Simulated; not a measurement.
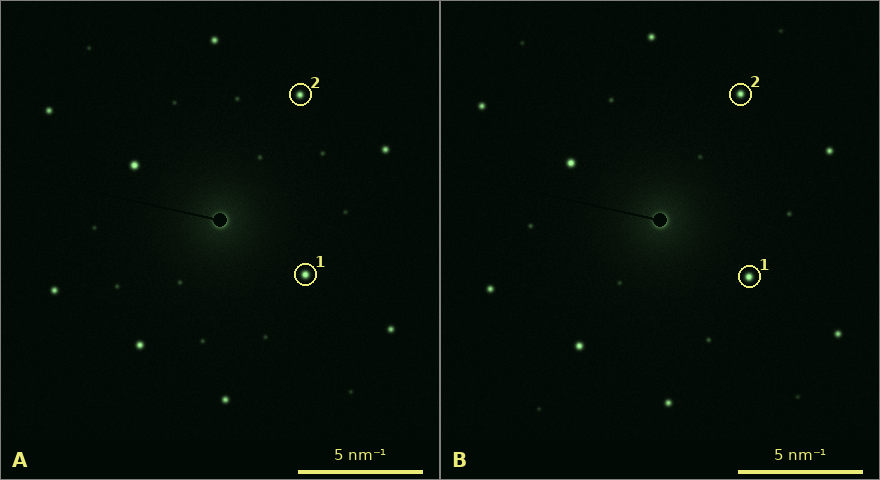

Kinematic electron diffraction patterns (200 kV, B = 0.5 Å², same scale) along [100] of the run's own cell, for the start and the end of one relaxation of TiCuH3 with the program, DFT PBE, scalar-relativistic, plane waves, PAW. k mesh 12×12×12. The start is a generated model structure, and the relaxation ends in the nearest stationary point of its symmetry, not necessarily the ground state. Spot 1 is 0 -1 1 and spot 2 is 0 -2 -2 in both.

Start structure:

```
Ti Cu H
1.0
     2.34390    1.35325    3.81904
    -2.34390    1.35325    3.81904
     0.00000   -2.70650    3.81904
Ti Cu H
2 2 6
Direct
  0.75000 0.75000 0.75000
  0.25000 0.25000 0.25000
  0.50000 0.50000 0.50000
  0.00000 0.00000 0.00000
  0.22500 0.27500 0.75000
  0.27500 0.75000 0.22500
  0.77500 0.72500 0.25000
  0.25000 0.77500 0.72500
  0.72500 0.25000 0.77500
  0.75000 0.22500 0.27500
```

**Which pattern belongs to the start structure, and which to the relaxed one?**

B is the start: its cell gives d(1) = 2.344 Å, d(2) = 1.656 Å and an angle of 90.0°. A is the relaxed structure, with d(1) = 2.442 Å (+4.2 %), d(2) = 1.668 Å (+0.7 %) and 90.0°.

**What did the relaxation do to the structure and the energy?**

The volume changed by +2.8 % to 7.48 Å³ an atom; with the mean shift removed, the atoms moved by up to 0.39 Å relative to the cell; the space group stayed R-3c (No. 167); the free energy fell by 61 meV an atom. Relaxed cell: a = 4.588 Å, b = 4.588 Å, c = 4.588 Å, α = 64.31°, β = 64.31°, γ = 64.31°.

The PBE cell relaxation behind this (10 atoms in its input) needed 8.4 min (wall time) on one thread of Arm Neoverse V1, with a peak memory of 0.71 GiB. Launch command: `dft run input.yaml --threads 1 --pin off --max-ram 2560MiB --backend cpu --events-out ev --progress --plain --runs-dir out`. The host was shared with other jobs. The program was a development build.
